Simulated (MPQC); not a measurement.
# SiNH3 (SMILES [N][SiH3]) at ROPBELYP/6-31+G(d) (spherical functions)

Aim: the energy change on altering one bond length of SiNH3 at ROPBELYP/6-31+G* (spherical functions), from 2 runs. 

The results are computed with MPQC 2.3.1.

4 further runs of the same task are left out: 4 that didn't finish.

### Step 1. Starting point

The species is SiNH3 (5 atoms), meant as a triplet with charge 0. SMILES: `[N][SiH3]`. The shape is that of a GFN2-xTB optimisation.

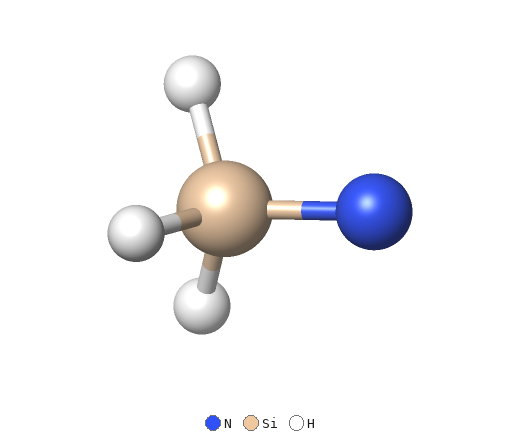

The structure, seen from a chosen angle (nitrogen blue, silicon light orange, hydrogen white).

### Step 2. A single-point energy at ROPBELYP/6-31+G(d) (spherical functions)

Input file job.in:

```
% emacs should use -*- KeyVal -*- mode
molecule<Molecule>: (
    symmetry = auto
    unit = angstrom
    { atoms geometry } = {
        N  [ -1.536630     0.334330     0.479510 ]
        Si [ 0.010240    -0.002340    -0.003820 ]
        H  [ 0.064950    -0.313200    -1.445390 ]
        H  [ 0.555100    -1.162980     0.727210 ]
        H  [ 0.906340     1.144190     0.242490 ]
    }
)
basis<GaussianBasisSet>: (
    name = "6-31+G*"
    molecule = $:molecule
    basisdir = "."
    puream = yes
)
mpqc: (
    checkpoint = no
    savestate = no
    restart = no
    do_energy = yes
    do_gradient = no
    optimize = no
    mole<HSOSKS>: (
        molecule = $:molecule
        basis = $:basis
        total_charge = 0
        multiplicity = 3
        memory = 1000000000
        print_evals = yes
        print_npa = yes
        maxiter = 60
        functional<SumDenFunctional>: (
            a0 = 0
            coefs = [ 1 1 ]
            funcs: [ <PBEXFunctional>: () <LYPCFunctional>: () ]
        )
        integrator<RadialAngularIntegrator>: ( grid = coarse )
        guess_wavefunction<HSOSHF>: (
            molecule = $:molecule
            total_charge = 0
            multiplicity = 3
            memory = 1000000000
            value_accuracy = 1e-3
            basis<GaussianBasisSet>: (
                name = "STO-3G"
                molecule = $:molecule
            )
        )
    )
)
```

The basis set 6-31+G* is read from a file made from the Basis Set Exchange's data (not shown).

The run is started by

```bash
$ mpqc job.in > job.out
```

The program printed:

```text
MPQC: Massively Parallel Quantum Chemistry
                                   Version 2.3.1

  Using IntegralV3 by default for molecular integrals evaluation

  Molecule: setting point group to c1

      HSOSSCF::init: total charge = 0

      docc = [ 11 ]
      socc = [ 2 ]

  HSOSSCF::init: total charge = 0

  docc = [ 11 ]
  socc = [ 2 ]

  Molecular formula H3NSi

  MPQC options:
    matrixkit     = <ReplSCMatrixKit>
    restart       = no
    checkpoint    = no
    savestate     = no
    do_energy     = yes
    do_gradient   = no
    optimize      = no
    write_pdb     = no
    print_mole    = yes
    print_timings = yes

  SCF::compute: energy accuracy = 1.0000000e-06

  nuclear repulsion energy =   51.3550445646

  Projecting guess wavefunction into the present basis set

      SCF::compute: energy accuracy = 1.0000000e-03

      nuclear repulsion energy =   51.3550445646

      Starting from core Hamiltonian guess

      Using symmetric orthogonalization.
      n(basis):            17
      Maximum orthogonalization residual = 1.95185
      Minimum orthogonalization residual = 0.273597
      Beginning iterations.  Basis is STO-3G.
      iter     1 energy = -340.1813581617 delta = 5.06474e-01
      iter     2 energy = -340.8983238603 delta = 1.08523e-01
      iter     3 energy = -340.9276552773 delta = 2.53289e-02
      iter     4 energy = -340.9307685765 delta = 1.00860e-02
      iter     5 energy = -340.9311878485 delta = 3.53619e-03

      HOMO is    13   A =  -0.018254
      LUMO is    14   A =   0.528209

      total scf energy = -340.9311878485

      Projecting the guess density.

        The number of electrons in the guess density = 24
        Using symmetric orthogonalization.
        n(basis):            46
        Maximum orthogonalization residual = 5.28221
        Minimum orthogonalization residual = 0.00245931
        The number of electrons in the projected density = 23.9496

  Beginning iterations.  Basis is 6-31+G*.
  Integrated electron density error = 0.000414111204
  iter     1 energy = -345.4262654394 delta = 1.74731e-01
  Integrated electron density error = 0.000040880306
  iter     2 energy = -345.5919093098 delta = 3.29372e-02
  Integrated electron density error = 0.000018278435
  iter     3 energy = -345.3148239408 delta = 2.97714e-02
  Integrated electron density error = 0.000018219845
  iter     4 energy = -345.7016591485 delta = 1.85039e-02
  Integrated electron density error = 0.000019680162
  iter     5 energy = -345.7100614693 delta = 8.73055e-03
  Integrated electron density error = 0.000019928224
  iter     6 energy = -345.7154003033 delta = 2.86295e-03
  Integrated electron density error = 0.000020058109
  iter     7 energy = -345.7171787260 delta = 1.56571e-03
  Integrated electron density error = 0.000020036909
  iter     8 energy = -345.7174686954 delta = 7.81646e-04
  Integrated electron density error = 0.000020122517
  iter     9 energy = -345.7175098863 delta = 3.39200e-04
  Integrated electron density error = 0.000020113000
  iter    10 energy = -345.7175215716 delta = 1.73860e-04
  Integrated electron density error = 0.000020042239
  iter    11 energy = -345.7175266206 delta = 1.14303e-04
  Integrated electron density error = 0.000020011526
  iter    12 energy = -345.7175280715 delta = 5.95054e-05
  Integrated electron density error = 0.000019987972
  iter    13 energy = -345.7175285579 delta = 3.22286e-05
  Integrated electron density error = 0.000019972276
  iter    14 energy = -345.7175287419 delta = 2.03787e-05
  Integrated electron density error = 0.000019965006
  iter    15 energy = -345.7175288078 delta = 1.17885e-05
  Integrated electron density error = 0.000019959571
  iter    16 energy = -345.7175288296 delta = 6.71083e-06
  Integrated electron density error = 0.000019954458
  iter    17 energy = -345.7175288370 delta = 4.37325e-06
  Integrated electron density error = 0.000019953219
  iter    18 energy = -345.7175288395 delta = 2.33311e-06
  Integrated electron density error = 0.000019951660
  iter    19 energy = -345.7175288401 delta = 1.52988e-06

  A
        1  -65.45751    2.00000
        2  -14.05799    2.00000
        3   -5.07206    2.00000
        4   -3.48875    2.00000
        5   -3.48800    2.00000
        6   -3.48800    2.00000
        7   -0.71705    2.00000
        8   -0.47165    2.00000
        9   -0.34069    2.00000
       10   -0.34065    2.00000
       11   -0.28074    2.00000
       12   -0.22680    1.00000
       13   -0.22674    1.00000
       14   -0.02796    0.00000
       15   -0.01452    0.00000
       16    0.01925    0.00000
       17    0.01927    0.00000
       18    0.06091    0.00000
       19    0.06116    0.00000
       20    0.07062    0.00000
       21    0.11627    0.00000
       22    0.12145    0.00000
       23    0.12167    0.00000
       24    0.14721    0.00000
       25    0.19522    0.00000
       26    0.29742    0.00000
       27    0.29743    0.00000
       28    0.34389    0.00000
       29    0.46323    0.00000
       30    0.53277    0.00000
       31    0.53287    0.00000
       32    0.61725    0.00000
       33    0.61731    0.00000
       34    0.75396    0.00000
       35    0.87067    0.00000
       36    0.87071    0.00000
       37    0.88580    0.00000
       38    1.06948    0.00000
       39    1.07100    0.00000
       40    1.07117    0.00000
       41    1.24098    0.00000
       42    1.66305    0.00000
       43    1.66336    0.00000
       44    1.81986    0.00000
       45    1.81987    0.00000
       46    2.39834    0.00000

  HOMO is    13   A =  -0.226735
  LUMO is    14   A =  -0.027959

  total scf energy = -345.7175288401
Value of the MolecularEnergy: -345.7175288401

  Restricted Open Shell Kohn-Sham (HSOSKS) Parameters:
    Function Parameters:
      value_accuracy    = 9.944041e-07 (1.000000e-06) (computed)
      gradient_accuracy = 0.000000e+00 (1.000000e-06)
      hessian_accuracy  = 0.000000e+00 (1.000000e-04)

    Molecule:
      Molecular formula: H3NSi
      molecule<Molecule>: (
        symmetry = c1
        unit = "angstrom"
        {  n atoms                        geometry                     }={
           1     N [   -1.0990476865     0.2391908214     0.3433354153]
           2    Si [    0.4478223135    -0.0974791786    -0.1399945847]
           3     H [    0.5025323135    -0.4083391786    -1.5815645847]
           4     H [    0.9926823135    -1.2581191786     0.5910354153]
           5     H [    1.3439223135     1.0490508214     0.1063154153]
        }
      )
      Atomic Masses:
         14.00307   27.97693    1.00783    1.00783    1.00783

    Electronic basis:
      GaussianBasisSet:
        nbasis = 46
        nshell = 24
        nprim  = 58
        name = "6-31+G*"
    Natural Population Analysis:
       n   atom    charge     ne(S)     ne(P)     ne(D)
        1    N   -0.473178  3.824022  3.639877  0.009279
        2   Si    0.895889  5.003624  8.061830  0.038656
        3    H   -0.140934  1.140934
        4    H   -0.140887  1.140887
        5    H   -0.140890  1.140890

    SCF Parameters:
      maxiter = 60
      density_reset_frequency = 10
      level_shift = 0.250000

    HSOSSCF Parameters:
      charge = 0
      ndocc = 11
      nsocc = 2
      docc = [ 11 ]
      socc = [ 2 ]

    Functional:
      Sum of Functionals:
        +0.0000000000000000 Hartree-Fock Exchange
        +1.0000000000000000
          Object of type PBEXFunctional
        +1.0000000000000000
          Object of type LYPCFunctional
    Integrator:
      RadialAngularIntegrator:
        Pruned coarse grid employed
                          CPU Wall
mpqc:                    7.11 7.11
  NAO:                   0.00 0.00
  calc:                  7.10 7.10
    vector:              7.10 7.10
      density:           0.00 0.00
      evals:             0.01 0.01
      extrap:            0.01 0.01
      fock:              6.83 6.84
        integrate:       3.48 3.48
      vector:            0.01 0.01
        density:         0.00 0.00
        evals:           0.00 0.00
        extrap:          0.00 0.00
        fock:            0.01 0.01
  input:                 0.01 0.01
```

It took 7.2 s on 1 thread of Arm Neoverse V1, shared host; peak memory 0.15 GiB.

### Step 3. The distorted shape

job.in, as its differences from that of step 2:

```diff
@@ -5,6 +5,6 @@
     { atoms geometry } = {
-        N  [ -1.536630     0.334330     0.479510 ]
-        Si [ 0.010240    -0.002340    -0.003820 ]
-        H  [ 0.064950    -0.313200    -1.445390 ]
-        H  [ 0.555100    -1.162980     0.727210 ]
+        N  [ -1.581457     0.276976     0.467189 ]
+        Si [ -0.034587    -0.059694    -0.016141 ]
+        H  [ 0.020123    -0.370554    -1.457711 ]
+        H  [ 0.510273    -1.220334     0.714889 ]
         H  [ 0.906340     1.144190     0.242490 ]
```

The basis set 6-31+G* is read from a file made from the Basis Set Exchange's data (not shown).

The run is started by

```bash
$ mpqc job.in > job.out
```

The program printed:

```text
MPQC: Massively Parallel Quantum Chemistry
                                   Version 2.3.1

  Using IntegralV3 by default for molecular integrals evaluation

  Molecule: setting point group to c1

      HSOSSCF::init: total charge = 0

      docc = [ 11 ]
      socc = [ 2 ]

  HSOSSCF::init: total charge = 0

  docc = [ 11 ]
  socc = [ 2 ]

  Molecular formula H3NSi

  MPQC options:
    matrixkit     = <ReplSCMatrixKit>
    restart       = no
    checkpoint    = no
    savestate     = no
    do_energy     = yes
    do_gradient   = no
    optimize      = no
    write_pdb     = no
    print_mole    = yes
    print_timings = yes

  SCF::compute: energy accuracy = 1.0000000e-06

  nuclear repulsion energy =   51.0727019849

  Projecting guess wavefunction into the present basis set

      SCF::compute: energy accuracy = 1.0000000e-03

      nuclear repulsion energy =   51.0727019849

      Starting from core Hamiltonian guess

      Using symmetric orthogonalization.
      n(basis):            17
      Maximum orthogonalization residual = 1.93404
      Minimum orthogonalization residual = 0.279442
      Beginning iterations.  Basis is STO-3G.
      iter     1 energy = -340.1565493918 delta = 5.06854e-01
      iter     2 energy = -340.8899154501 delta = 1.09680e-01
      iter     3 energy = -340.9214618678 delta = 2.59674e-02
      iter     4 energy = -340.9246252737 delta = 1.02089e-02
      iter     5 energy = -340.9251048088 delta = 3.67572e-03

      HOMO is    13   A =  -0.018890
      LUMO is    14   A =   0.495233

      total scf energy = -340.9251048088

      Projecting the guess density.

        The number of electrons in the guess density = 24
        Using symmetric orthogonalization.
        n(basis):            46
        Maximum orthogonalization residual = 5.24881
        Minimum orthogonalization residual = 0.00249329
        The number of electrons in the projected density = 23.9496

  Beginning iterations.  Basis is 6-31+G*.
  Integrated electron density error = 0.000483139633
  iter     1 energy = -345.4234438233 delta = 1.74768e-01
  Integrated electron density error = 0.000036872299
  iter     2 energy = -345.5914896024 delta = 3.30209e-02
  Integrated electron density error = 0.000015427730
  iter     3 energy = -345.2967245658 delta = 3.01936e-02
  Integrated electron density error = 0.000016954515
  iter     4 energy = -345.7020763381 delta = 1.87808e-02
  Integrated electron density error = 0.000017876841
  iter     5 energy = -345.7099255150 delta = 8.94971e-03
  Integrated electron density error = 0.000018772043
  iter     6 energy = -345.7151682517 delta = 2.80188e-03
  Integrated electron density error = 0.000019505527
  iter     7 energy = -345.7170698615 delta = 1.58404e-03
  Integrated electron density error = 0.000020072458
  iter     8 energy = -345.7173470212 delta = 8.06461e-04
  Integrated electron density error = 0.000020340218
  iter     9 energy = -345.7173682413 delta = 3.20919e-04
  Integrated electron density error = 0.000020469229
  iter    10 energy = -345.7173711032 delta = 1.39652e-04
  Integrated electron density error = 0.000020515713
  iter    11 energy = -345.7173723510 delta = 8.02856e-05
  Integrated electron density error = 0.000020534866
  iter    12 energy = -345.7173725027 delta = 3.32938e-05
  Integrated electron density error = 0.000020545148
  iter    13 energy = -345.7173725319 delta = 1.47509e-05
  Integrated electron density error = 0.000020551860
  iter    14 energy = -345.7173725406 delta = 6.88346e-06
  Integrated electron density error = 0.000020552987
  iter    15 energy = -345.7173725431 delta = 3.36397e-06
  Integrated electron density error = 0.000020554118
  iter    16 energy = -345.7173725439 delta = 1.94093e-06
  Integrated electron density error = 0.000020554167
  iter    17 energy = -345.7173725439 delta = 1.36661e-06

  A
        1  -65.46243    2.00000
        2  -14.05888    2.00000
        3   -5.07550    2.00000
        4   -3.49225    2.00000
        5   -3.49163    2.00000
        6   -3.49148    2.00000
        7   -0.71763    2.00000
        8   -0.46892    2.00000
        9   -0.34173    2.00000
       10   -0.33606    2.00000
       11   -0.28141    2.00000
       12   -0.22747    1.00000
       13   -0.22731    1.00000
       14   -0.02865    0.00000
       15   -0.01578    0.00000
       16    0.01890    0.00000
       17    0.01973    0.00000
       18    0.05320    0.00000
       19    0.06108    0.00000
       20    0.06953    0.00000
       21    0.11412    0.00000
       22    0.12114    0.00000
       23    0.12140    0.00000
       24    0.14187    0.00000
       25    0.19324    0.00000
       26    0.29662    0.00000
       27    0.29721    0.00000
       28    0.34629    0.00000
       29    0.46309    0.00000
       30    0.53250    0.00000
       31    0.53415    0.00000
       32    0.61706    0.00000
       33    0.61796    0.00000
       34    0.75495    0.00000
       35    0.86978    0.00000
       36    0.87021    0.00000
       37    0.88465    0.00000
       38    1.01912    0.00000
       39    1.06796    0.00000
       40    1.06989    0.00000
       41    1.24025    0.00000
       42    1.66132    0.00000
       43    1.66251    0.00000
       44    1.81917    0.00000
       45    1.81945    0.00000
       46    2.39644    0.00000

  HOMO is    13   A =  -0.227312
  LUMO is    14   A =  -0.028650

  total scf energy = -345.7173725439
Value of the MolecularEnergy: -345.7173725439

  Restricted Open Shell Kohn-Sham (HSOSKS) Parameters:
    Function Parameters:
      value_accuracy    = 8.249563e-07 (1.000000e-06) (computed)
      gradient_accuracy = 0.000000e+00 (1.000000e-06)
      hessian_accuracy  = 0.000000e+00 (1.000000e-04)

    Molecule:
      Molecular formula: H3NSi
      molecule<Molecule>: (
        symmetry = c1
        unit = "angstrom"
        {  n atoms                        geometry                     }={
           1     N [   -1.1000515594     0.2379064140     0.3430594942]
           2    Si [    0.4468184406    -0.0987635860    -0.1402705058]
           3     H [    0.5015284406    -0.4096235860    -1.5818405058]
           4     H [    0.9916784406    -1.2594035860     0.5907594942]
           5     H [    1.3877454406     1.1051204140     0.1183604942]
        }
      )
      Atomic Masses:
         14.00307   27.97693    1.00783    1.00783    1.00783

    Electronic basis:
      GaussianBasisSet:
        nbasis = 46
        nshell = 24
        nprim  = 58
        name = "6-31+G*"
    Natural Population Analysis:
       n   atom    charge     ne(S)     ne(P)     ne(D)
        1    N   -0.477463  3.823375  3.644650  0.009437
        2   Si    0.889994  5.016134  8.055946  0.037927
        3    H   -0.139472  1.139472
        4    H   -0.139417  1.139417
        5    H   -0.133642  1.133642

    SCF Parameters:
      maxiter = 60
      density_reset_frequency = 10
      level_shift = 0.250000

    HSOSSCF Parameters:
      charge = 0
      ndocc = 11
      nsocc = 2
      docc = [ 11 ]
      socc = [ 2 ]

    Functional:
      Sum of Functionals:
        +0.0000000000000000 Hartree-Fock Exchange
        +1.0000000000000000
          Object of type PBEXFunctional
        +1.0000000000000000
          Object of type LYPCFunctional
    Integrator:
      RadialAngularIntegrator:
        Pruned coarse grid employed
                          CPU Wall
mpqc:                    6.48 6.48
  NAO:                   0.00 0.00
  calc:                  6.47 6.47
    vector:              6.47 6.47
      density:           0.00 0.00
      evals:             0.01 0.01
      extrap:            0.01 0.01
      fock:              6.21 6.21
        integrate:       3.11 3.11
      vector:            0.01 0.01
        density:         0.00 0.00
        evals:           0.00 0.00
        extrap:          0.00 0.00
        fock:            0.01 0.01
  input:                 0.01 0.01
```

Wall time 6.6 s (1 thread of Arm Neoverse V1, shared host); peak memory 0.14 GiB.

### Step 4. Results

At ROPBELYP/6-31+G* (spherical functions):

| quantity | value |
| --- | --- |
| first shape: total energy | -345.71753 Eh |
| distorted shape: total energy | -345.71737 Eh |
| energy change with the Si2–H5 bond stretched from 1.476 to 1.550 Å | 0.004 eV |

In words: With the Si2–H5 bond stretched from 1.476 to 1.550 Å the energy rises by 0.00 eV (0.4 kJ/mol). The first shape isn't relaxed at this level, so the change isn't measured from a minimum.
